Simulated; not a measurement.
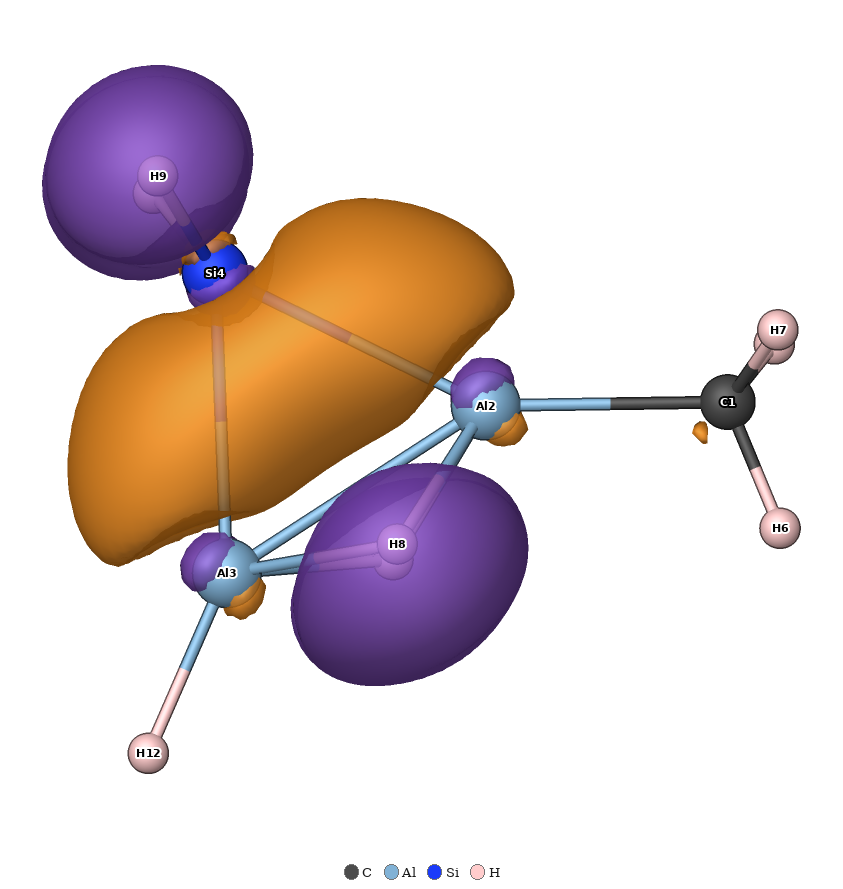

CH$_{8}$Al$_{2}$Si. The HOMO−1 at ±0.1 Å⁻³ᐟ² (orange and purple are the two phases), seen across its widest extent.

Geometry: r2SCAN-D4/def2-SVP.

Theory: isolated molecule in a Gaussian basis; Kohn-Sham density functional theory, functional PBE0.

```yaml
atoms:
  - { symbol: C, position_ang: [-1.1685, -1.5811, 1.6267] }
  - { symbol: Al, position_ang: [0.5013, -0.9736, 0.8210] }
  - { symbol: Al, position_ang: [2.0081, -0.9718, -1.1596] }
  - { symbol: Si, position_ang: [2.6041, 0.2459, 0.8560] }
  - { symbol: H, position_ang: [-0.9777, -2.1739, 2.5370] }
  - { symbol: H, position_ang: [-1.7496, -2.2084, 0.9310] }
  - { symbol: H, position_ang: [-1.8017, -0.7276, 1.9215] }
  - { symbol: H, position_ang: [0.3584, -0.4104, -0.8659] }
  - { symbol: H, position_ang: [2.5984, 1.7421, 0.8319] }
  - { symbol: H, position_ang: [3.7378, -0.2507, 1.6969] }
  - { symbol: H, position_ang: [1.4003, -2.2276, -0.0749] }
  - { symbol: H, position_ang: [2.2439, -1.4823, -2.6429] }
```

**Where does this orbital lie, and at what energy?**

It lies mainly on Si4 (about 35 %), Al3 (about 15 %), Al2 (about 15 %), H9 (about 10 %), H10 (about 10 %), H11 (about 5 %) and H8 (about 5 %). Its energy is −8.02 eV.

Timing: the run behind this (12 atoms in its input) took 6.6 s of wall time on 2 threads of Intel Xeon 6975P-C (Granite Rapids). The command was `dft run input.yaml --threads 2 --pin off --max-ram 4350MiB --events-out events.jsonl --progress --plain --runs-dir runs`. The host was shared with other jobs. The program was a development build.
